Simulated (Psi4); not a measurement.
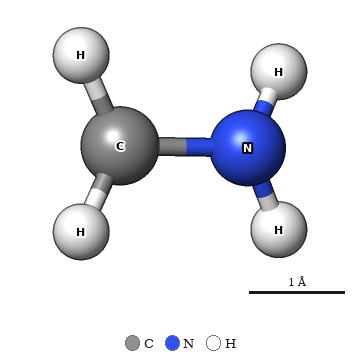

Fig. 1: The structure as given in the input (ball-and-stick view, seen at a tilt).

## Run report: CH₄N, single-point calculation

CH₄N, multiplicity 2, SMILES [CH2]N, computed with CCSD/def2-SVP, UHF (Psi4 1.11).

The geometry comes from this level: PBE0-D4/def2-TZVP.

### The program's output
```
=> Loading Basis Set <=

    Name: DEF2-SVP
    Role: ORBITAL
    Keyword: BASIS

         ---------------------------------------------------------
                                   SCF
                              UHF Reference
                        1 Threads,   1525 MiB Core
         ---------------------------------------------------------

  ==> Geometry <==

    Molecular point group: c1
    Full point group: C1

    Geometry (in Angstrom), charge = 0, multiplicity = 2:

       Center              X                  Y                   Z               Mass
    ------------   -----------------  -----------------  -----------------  -----------------
         C           -0.363632637051    -0.595678313861    -0.232276396066    12.000000000000
         N            0.324667362949     0.520121686139     0.217223603934    14.003074004430
         H           -1.329232637051    -0.787278313861     0.215723603934     1.007825032230
         H            0.231467362949    -1.437178313861    -0.560476396066     1.007825032230
         H            1.156667362949     0.754321686139    -0.301276396066     1.007825032230
         H           -0.240232637051     1.336021686139     0.393523603934     1.007825032230

  Running in c1 symmetry.

  Rotational constants: A =      4.91969  B =      0.92588  C =      0.80036 [cm^-1]
  Rotational constants: A = 147488.73013  B =  27757.17960  C =  23994.31029 [MHz]
  Nuclear repulsion =   37.294117751154822

  Charge       = 0
  Multiplicity = 2
  Electrons    = 17
  Nalpha       = 9
  Nbeta        = 8

  ==> Algorithm <==

  SCF Algorithm Type is PK.
  DIIS enabled.
  MOM disabled.
  Fractional occupation disabled.
  Guess Type is SAD.
  Energy threshold   = 1.00e-08
  Density threshold  = 1.00e-08
  Integral threshold = 1.00e-12

  ==> Primary Basis <==

  Basis Set: DEF2-SVP
    Blend: DEF2-SVP
    Number of shells: 24
    Number of basis functions: 48
    Number of Cartesian functions: 50
    Spherical Harmonics?: true
    Max angular momentum: 2

  ==> Integral Setup <==

  Using in-core PK algorithm.
   Calculation information:
      Number of atoms:                   6
      Number of AO shells:              24
      Number of primitives:             44
      Number of atomic orbitals:        50
      Number of basis functions:        48

      Integral cutoff                 1.00e-12
      Number of threads:                 1

  Performing in-core PK
  Using 1384152 doubles for integral storage.
  We computed 45149 shell quartets total.
  Whereas there are 45150 unique shell quartets.

  ==> DiskJK: Disk-Based J/K Matrices <==

    J tasked:                  Yes
    K tasked:                  Yes
    wK tasked:                  No
    Memory [MiB]:             1144
    Schwarz Cutoff:          1E-12

  Minimum eigenvalue in the overlap matrix is 1.0727723539E-02.
  Reciprocal condition number of the overlap matrix is 2.1545210616E-03.
    Using symmetric orthogonalization.

  ==> Pre-Iterations <==

  SCF Guess: Superposition of Atomic Densities via on-the-fly atomic UHF (no occupation information).

   -------------------------
    Irrep   Nso     Nmo
   -------------------------
     A         48      48
   -------------------------
    Total      48      48
   -------------------------

  ==> Iterations <==

                        Total Energy        Delta E     RMS |[F,P]|

   @UHF iter SAD:   -93.91555030585182   -9.39156e+01   0.00000e+00
   @UHF iter   1:   -94.45724984861143   -5.41700e-01   6.63173e-03 ADIIS/DIIS
   @UHF iter   2:   -94.51184544966549   -5.45956e-02   2.72585e-03 ADIIS/DIIS
   @UHF iter   3:   -94.52090030255636   -9.05485e-03   8.01694e-04 SOSCF, nmicro=5
   @UHF iter   4:   -94.52311884291487   -2.21854e-03   6.17573e-05 SOSCF, nmicro=5
   @UHF iter   5:   -94.52313454181026   -1.56989e-05   2.98868e-06 SOSCF, nmicro=5
   @UHF iter   6:   -94.52313456209187   -2.02816e-08   1.43519e-07 SOSCF, nmicro=5
   @UHF iter   7:   -94.52313456214705   -5.51807e-11   1.12439e-08 SOSCF, nmicro=5
   @UHF iter   8:   -94.52313456214732   -2.70006e-13   7.57687e-10 SOSCF, nmicro=conv
  Energy and wave function converged.

  ==> Post-Iterations <==

   @Spin Contamination Metric:   1.039626815E-02
   @S^2 Expected:                7.500000000E-01
   @S^2 Observed:                7.603962682E-01
   @S   Expected:                5.000000000E-01
   @S   Observed:                5.000000000E-01

    Orbital Energies [Eh]
    ---------------------

    Alpha Occupied:

       1A    -15.554893     2A    -11.240938     3A     -1.184141
       4A     -0.875616     5A     -0.691460     6A     -0.611784
       7A     -0.535480     8A     -0.524532     9A     -0.290482

    Alpha Virtual:

      10A      0.185575    11A      0.229669    12A      0.233025
      13A      0.301562    14A      0.422991    15A      0.645814
      16A      0.658561    17A      0.690782    18A      0.728266
      19A      0.834763    20A      0.890320    21A      0.903101
      22A      0.988693    23A      1.016753    24A      1.099774
      25A      1.136586    26A      1.257889    27A      1.484046
      28A      1.525817    29A      1.631854    30A      1.871005
      31A      1.893607    32A      1.975590    33A      2.008537
      34A      2.157986    35A      2.166516    36A      2.224054
      37A      2.339730    38A      2.417367    39A      2.537402
      40A      2.632060    41A      2.731695    42A      2.930968
      43A      3.128521    44A      3.256825    45A      3.307778
      46A      3.433200    47A      3.601769    48A      3.791175

    Beta Occupied:

       1A    -15.548415     2A    -11.217144     3A     -1.160100
       4A     -0.814051     5A     -0.683196     6A     -0.597448
       7A     -0.523982     8A     -0.420666

    Beta Virtual:

       9A      0.184383    10A      0.191855    11A      0.236024
      12A      0.242158    13A      0.307858    14A      0.440867
      15A      0.660510    16A      0.680710    17A      0.737877
      18A      0.819267    19A      0.851144    20A      0.904005
      21A      0.923633    22A      0.998780    23A      1.054235
      24A      1.107605    25A      1.149823    26A      1.265002
      27A      1.515268    28A      1.558361    29A      1.635015
      30A      1.874882    31A      1.915673    32A      1.985246
      33A      2.009062    34A      2.164243    35A      2.216892
      36A      2.230086    37A      2.374848    38A      2.439547
      39A      2.562805    40A      2.661801    41A      2.743695
      42A      2.941196    43A      3.139925    44A      3.276510
      45A      3.324688    46A      3.445770    47A      3.608779
      48A      3.795692

    Final Occupation by Irrep:
              A
    DOCC [     8 ]
    SOCC [     1 ]
    NA   [     9 ]
    NB   [     8 ]

  @UHF Final Energy:   -94.52313456214732

   => Energetics <=

    Nuclear Repulsion Energy =             37.2941177511548219
    One-Electron Energy =                -201.1601777844552998
    Two-Electron Energy =                  69.3429254711531513
    Total Energy =                        -94.5231345621473196

  UHF NO Occupations:
  HONO-2 :    7  A 1.9986104
  HONO-1 :    8  A 1.9971932
  HONO-0 :    9  A 1.0000000
  LUNO+0 :   10  A 0.0028068
  LUNO+1 :   11  A 0.0013896
  LUNO+2 :   12  A 0.0006658
  LUNO+3 :   13  A 0.0002647

Computation Completed

Properties will be evaluated at   0.000000,   0.000000,   0.000000 [a0]

Properties computed using the SCF density matrix

 Multipole Moments:

 ------------------------------------------------------------------------------------
     Multipole            Electronic (a.u.)      Nuclear  (a.u.)        Total (a.u.)
 ------------------------------------------------------------------------------------

 L = 1.  Multiply by 2.5417464519 to convert [e a0] to [Debye]
 Dipole X            :          0.2302555           -0.1709349            0.0593207
 Dipole Y            :          0.4743878           -0.1272378            0.3471500
 Dipole Z            :          0.0660169           -0.2373472           -0.1713303
 Magnitude           :                                                    0.3916455

 ------------------------------------------------------------------------------------

	total time  =          0 seconds =       0.00 minutes
 MINTS: Wrapper to libmints.

   Calculation information:
      Number of threads:                 1
      Number of atoms:                   6
      Number of AO shells:              24
      Number of SO shells:              24
      Number of primitives:             44
      Number of atomic orbitals:        50
      Number of basis functions:        48

      Number of irreps:                  1
      Integral cutoff                 1.00e-12
      Number of functions per irrep: [  48 ]

 OEINTS: Overlap, kinetic, potential, dipole, and quadrupole integrals
         stored in file 35.

      Computing two-electron integrals...done
      Computed 682121 non-zero two-electron integrals.
        Stored in file 33.

	Wfn Parameters:
	--------------------
	Wavefunction         = CCSD
	Number of irreps     = 1
	Number of MOs        = 48
	Number of active MOs = 46
	AO-Basis             = NONE
	Semicanonical        = false
	Reference            = UHF
	Print Level          = 1

	IRREP	# MOs	# FZDC	# DOCC	# SOCC	# VIRT	# FZVR
	-----	-----	------	------	------	------	------
	 A	   48	    2	    6	    1	    39	    0
	Transforming integrals...
	IWL integrals will be deleted.
	(OO|OO)...
	Presorting SO-basis two-electron integrals.
	Sorting File: SO Ints (nn|nn) nbuckets = 1
	Constructing frozen core operators
	Starting AA/AB first half-transformation.
	Sorting AA/AB half-transformed integrals.
	Starting BB first half-transformation.
	Sorting BB half-transformed integrals.
	First half integral transformation complete.
	Starting AA second half-transformation.
	Starting AB second half-transformation.
	Starting BB second half-transformation.
	Two-electron integral transformation complete.
	(OO|OV)...
	Starting AA second half-transformation.
	Starting AB second half-transformation.
	Starting BB second half-transformation.
	Two-electron integral transformation complete.
	(OO|VV)...
	Starting AA second half-transformation.
	Starting AB second half-transformation.
	Starting BB second half-transformation.
	Two-electron integral transformation complete.
	(OV|OO)...
	Starting AA/AB first half-transformation.
	Sorting AA/AB half-transformed integrals.
	Starting BB first half-transformation.
	Sorting BB half-transformed integrals.
	First half integral transformation complete.
	Starting AA second half-transformation.
	Starting AB second half-transformation.
	Starting BB second half-transformation.
	Two-electron integral transformation complete.
	(OV|OV)...
	Starting AA second half-transformation.
	Starting AB second half-transformation.
	Starting BB second half-transformation.
	Two-electron integral transformation complete.
	(OV|VV)...
	Starting AA second half-transformation.
	Starting AB second half-transformation.
	Starting BB second half-transformation.
	Two-electron integral transformation complete.
	(VV|OO)...
	Starting AA/AB first half-transformation.
	Sorting AA/AB half-transformed integrals.
	Starting BB first half-transformation.
	Sorting BB half-transformed integrals.
	First half integral transformation complete.
	Starting AA second half-transformation.
	Starting AB second half-transformation.
	Starting BB second half-transformation.
	Two-electron integral transformation complete.
	(VV|OV)...
	Starting AA second half-transformation.
	Starting AB second half-transformation.
	Starting BB second half-transformation.
	Two-electron integral transformation complete.
	(VV|VV)...
	Starting AA second half-transformation.
	Starting AB second half-transformation.
	Starting BB second half-transformation.
	Two-electron integral transformation complete.
	Frozen core energy     =    -91.56073041170039

	Size of irrep 0 of <AB|CD> integrals:      0.549 (MW) /      4.393 (MB)
	Total:                                     0.549 (MW) /      4.393 (MB)

	Size of irrep 0 of <ab|cd> integrals:      0.608 (MW) /      4.867 (MB)
	Total:                                     0.608 (MW) /      4.867 (MB)

	Size of irrep 0 of <Ab|Cd> integrals:      2.434 (MW) /     19.469 (MB)
	Total:                                     2.434 (MW) /     19.469 (MB)

	Size of irrep 0 of <IA|BC> integrals:      0.415 (MW) /      3.322 (MB)
	Total:                                     0.415 (MW) /      3.322 (MB)

	Size of irrep 0 of <ia|bc> integrals:      0.384 (MW) /      3.072 (MB)
	Total:                                     0.384 (MW) /      3.072 (MB)

	Size of irrep 0 of <Ia|Bc> integrals:      0.437 (MW) /      3.494 (MB)
	Total:                                     0.437 (MW) /      3.494 (MB)

	Size of irrep 0 of <iA|bC> integrals:      0.365 (MW) /      2.920 (MB)
	Total:                                     0.365 (MW) /      2.920 (MB)

	Size of irrep 0 of tIjAb amplitudes:       0.066 (MW) /      0.524 (MB)
	Total:                                     0.066 (MW) /      0.524 (MB)

	Nuclear Rep. energy          =     37.29411775115482
	SCF energy                   =    -94.52313456214732
	One-electron energy          =    -71.60010690860811
	Two-electron (AA) energy     =      7.71718747076567
	Two-electron (BB) energy     =      5.46193909905109
	Two-electron (AB) energy     =     18.16445843718970
	Two-electron energy          =     31.34358500700646
	Reference energy             =    -94.52313456214722

	total time  =          1 seconds =       0.02 minutes
            **************************
            *                        *
            *        CCENERGY        *
            *                        *
            **************************

    Nuclear Rep. energy (wfn)     =   37.294117751154822
    SCF energy          (wfn)     =  -94.523134562147320
    Reference energy    (file100) =  -94.523134562147220

    Input parameters:
    -----------------
    Wave function   =     CCSD
    Reference wfn   =     UHF
    Brueckner       =     No
    Memory (Mbytes) =     1600.0
    Maxiter         =     50
    R_Convergence   =     1.0e-07
    E_Convergence   =     1.0e-06
    Restart         =     Yes
    DIIS            =     Yes
    AO Basis        =     NONE
    ABCD            =     NEW
    Cache Level     =     2
    Cache Type      =     LRU
    Print Level     =     1
    Num. of threads =     1
    # Amps to Print =     10
    Print MP2 Amps? =     No
    Analyze T2 Amps =     No
    Print Pair Ener =     No
    Local CC        =     No
    SCS-MP2         =     False
    SCSN-MP2        =     False
    SCS-CCSD        =     False

MP2 correlation energy -0.2952302414939695
                Solving CC Amplitude Equations
                ------------------------------
  Iter             Energy              RMS        T1Diag      D1Diag    New D1Diag    D2Diag
  ----     ---------------------    ---------   ----------  ----------  ----------   --------
     0        -0.295230241493970    0.000e+00    0.000000    0.000000    0.000000    0.000000
     1        -0.313679581660732    5.869e-02    0.011221    0.000000    0.000000    0.000000
     2        -0.322390801294680    2.023e-02    0.015046    0.000000    0.000000    0.000000
     3        -0.323868918615672    1.086e-02    0.018351    0.000000    0.000000    0.000000
     4        -0.323763909546239    4.943e-03    0.020668    0.000000    0.000000    0.000000
     5        -0.323776454592096    1.793e-03    0.021559    0.000000    0.000000    0.000000
     6        -0.323767602482379    4.786e-04    0.021723    0.000000    0.000000    0.000000
     7        -0.323765351212308    1.633e-04    0.021745    0.000000    0.000000    0.000000
     8        -0.323765473572547    6.961e-05    0.021764    0.000000    0.000000    0.000000
     9        -0.323764488555907    2.730e-05    0.021763    0.000000    0.000000    0.000000
    10        -0.323764964870399    1.360e-05    0.021764    0.000000    0.000000    0.000000
    11        -0.323765040424193    6.325e-06    0.021765    0.000000    0.000000    0.000000
    12        -0.323765193637740    2.695e-06    0.021764    0.000000    0.000000    0.000000
    13        -0.323765165282474    8.622e-07    0.021764    0.000000    0.000000    0.000000
    14        -0.323765137395410    2.744e-07    0.021764    0.000000    0.000000    0.000000
    15        -0.323765135994735    8.407e-08    0.021764    0.000000    0.000000    0.000000

    Iterations converged.

    Largest TIA Amplitudes:
              1   1        -0.0080236908
              5   7        -0.0054492936
              3  29         0.0053369718
              6   0         0.0048557782
              4   3        -0.0046626104
              0   0        -0.0044392222
              1   7        -0.0043556909
              3  22         0.0041490992
              2  26         0.0038271072
              4  28         0.0037712590

    Largest Tia Amplitudes:
              5   0         0.0552770758
              5   1        -0.0362410303
              5   9         0.0230844925
              4  11         0.0064859889
              3  12         0.0059124968
              5   8         0.0052501531
              3  30         0.0051480557
              2  16         0.0050594632
              1  10         0.0048438231
              4  13         0.0047175147

    Largest TIJAB Amplitudes:
      4   3   6   4         0.0115368621
      6   3   8   7        -0.0104543389
      6   3  18   4        -0.0100581880
      6   4   7   3        -0.0096228504
      6   3  13   4        -0.0086193282
      6   2  13   2        -0.0085231047
      6   4  18   6         0.0083668367
      6   3  18   8        -0.0083584726
      5   2  13  12        -0.0081314596
      4   3   8   6        -0.0080303130

    Largest Tijab Amplitudes:
      5   3   8   0        -0.0164361129
      5   3   5   0        -0.0162548302
      5   3   5   1         0.0122253075
      5   4   6   0         0.0116047029
      4   3   6   5         0.0109405512
      5   2   4   0         0.0100003494
      5   1   1   0         0.0097903400
      5   2  14  13        -0.0096150267
      5   3  15   0        -0.0092892849
      5   2  14   2         0.0090754197

    Largest TIjAb Amplitudes:
      5   5  13  14        -0.0330040321
      6   5  13  14         0.0280966522
      4   4   6   6        -0.0234735841
      3   3   4   5        -0.0230830884
      3   5   8   0         0.0199533248
      3   5   4   0         0.0199352318
      2   2  12  13        -0.0193800184
      3   3   8   8        -0.0186940584
      2   2   2   2        -0.0180469660
      4   4  12  13        -0.0177856113

    SCF energy       (wfn)                    =  -94.523134562147320
    Reference energy (file100)                =  -94.523134562147220

    Opposite-spin MP2 correlation energy      =   -0.226107809209169
    Same-spin MP2 correlation energy          =   -0.069122432284801
    Singles MP2 correlation energy            =   -0.000000000000000
    MP2 correlation energy                    =   -0.295230241493970
      * MP2 total energy                      =  -94.818364803641188

    Opposite-spin CCSD correlation energy     =   -0.258950941393642
    Same-spin CCSD correlation energy         =   -0.064814194601093
    Singles CCSD correlation energy           =   -0.000000000000000
    CCSD correlation energy                   =   -0.323765135994735
      * CCSD total energy                     =  -94.846899698141954
```

### Standard output
```
ccsd energy: -94.8468996981 Eh
```

This output came from the following input.

### The input (calc.py)
```python
import psi4

psi4.set_memory('1600 MB')
psi4.set_num_threads(1)
psi4.core.set_output_file('psi4.out', False)

mol = psi4.geometry("""
0 2
C     -0.319900    -0.571400    -0.195400
N      0.368400     0.544400     0.254100
H     -1.285500    -0.763000     0.252600
H      0.275200    -1.412900    -0.523600
H      1.200400     0.778600    -0.264400
H     -0.196500     1.360300     0.430400
symmetry c1
""")

psi4.set_options({
    'basis': 'def2-SVP',
    'reference': 'uhf',
    'scf_type': 'pk',
    'num_frozen_docc': 2,
    'soscf': True,
})

E = psi4.energy("ccsd")
print(f'ccsd energy: {E:.10f} Eh')
```

Run as:
```bash
python calc.py
```

### Results in brief

| quantity | value |
| --- | --- |
| outcome | converged |
| total energy | −94.846900 hartree |
| SCF energy | −94.523135 hartree |
| MP2 energy | −94.818365 hartree |
| CCSD energy | −94.846900 hartree |
| correlation energy | −0.323765 hartree |
| basis functions | 48 |
| T1 diagnostic | 0.022 |
| ⟨S²⟩ | 0.760 |
| hardware | 1 thread of Intel Xeon (Sapphire Rapids), 16 GiB of memory available, shared host |
| wall time | 6.9 s (CPU time 4.4 s; the host was busy) |
| peak memory | 0.22 GiB |
